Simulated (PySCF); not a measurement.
## GaH2Cl: single-point calculation

- system: GaH2Cl
- method: CCSD(T)/STO-6G, RHF (PySCF 2.14.0)

A bond length was changed on purpose from its optimised value. The run did not end well.

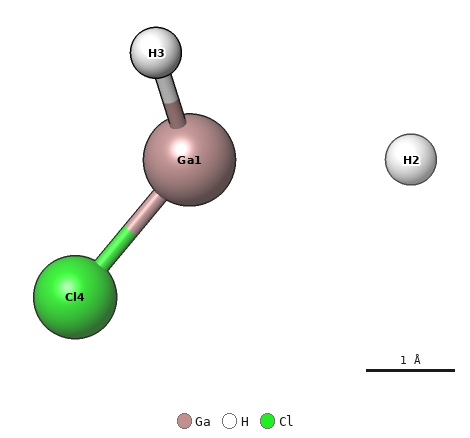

Fig. 1: The structure (ball-and-stick view, seen at a tilt; atoms are numbered from 1 in the order of the input). Sticks mark near contacts.

**Input (calc.py)**
```python
from pyscf import gto, scf, cc

mol = gto.Mole()
mol.atom = 'Ga -1.193452 0.091454 -0.010796; H 1.622030 0.103190 0.012100; H -1.926582 1.473114 -0.029766; Cl -2.255962 -1.683406 -0.002066'
mol.max_memory = 1860
mol.verbose = 3
mol.basis = 'sto-6g'
mol.charge = 0
mol.spin = 0
mol.build()

calc0 = scf.RHF(mol)
calc0.conv_tol = 1e-10
calc0.kernel()
if not calc0.converged:
    calc0 = calc0.newton().run(calc0.mo_coeff, calc0.mo_occ)

mycc = cc.CCSD(calc0, frozen=14)
mycc.kernel()
e_t = mycc.ccsd_t()
etot = mycc.e_tot + e_t
print('Final energy', etot)
```

Command:
```bash
OMP_NUM_THREADS=1 python calc.py
```

**What the program printed**
```
converged SCF energy = -2371.6259514553
CCSD not converged
E(CCSD) = -2371.795473500511  E_corr = -0.1695220452089619
CCSD(T) correction = -0.0774351371042679
Final energy -2371.8729086376147
```

**What the run reported**

- outcome: not converged
- total energy: −2371.872909 hartree
- SCF energy: −2371.625951 hartree
- correlation energy: −0.246957 hartree
- (T) correction: −0.077435 hartree
- basis functions: 29
- T1 diagnostic: 0.120
- HOMO of the SCF reference: −6.22 eV
- LUMO of the SCF reference: 3.11 eV
- hardware: 1 thread of Arm Neoverse V2, 128 GiB of memory available, shared host
- wall time: 1.6 s
- peak memory: 0.1 GiB

The run did not converge. Its last values are not results. The record of the run, not the program, notes: large T1 diagnostic.
